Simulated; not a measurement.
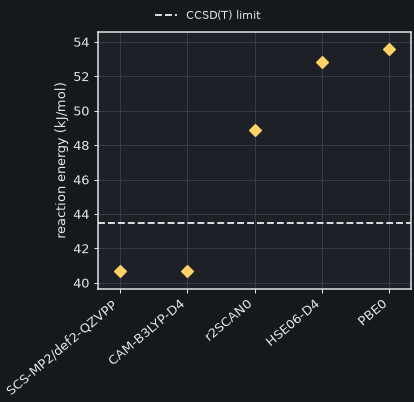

Electronic reaction energy of ZnNH₃S ([NH2][Zn][SH]) + CH₃FO (OCF) → CH₄FNOZn ([NH2][Zn][O]CF) + H₂S (S) (SMILES in brackets) at several levels (functionals in def2-TZVPP unless a basis is named), isolated molecules at PBE0-D4 triple-zeta geometries, minima by their frequencies, no zero-point or thermal terms. The line is frozen-core CCSD(T) at the basis limit (MP2 extrapolated from triple and quadruple zeta, plus CCSD(T) less MP2 in a smaller set). Choice of cores on heavy atoms: Zn/Cu 3s3p. No dispersion term is added to r2SCAN0 and PBE0. The distance of SCS-MP2/def2-QZVPP to the limit includes basis error. The limit lies 5.5 kJ/mol from CCSD(T)/def2-TZVPP, so the line itself is uncertain by a part of that.

**What do zero-point energy and temperature add?**

Zero-point change −12.3 kJ/mol; at 298.15 K and 1 bar the CCSD(T) limit plus thermal terms gives an enthalpy of reaction of 33.9 and a free energy of 32.5 kJ/mol (harmonic PBE0-D4 modes, ideal gas).

**What range do the values span, the line included?**

From 40.7 kJ/mol (SCS-MP2/def2-QZVPP) to 53.6 kJ/mol (PBE0).

Caveats: no scalar relativity up to krypton; one conformer of each flexible molecule.
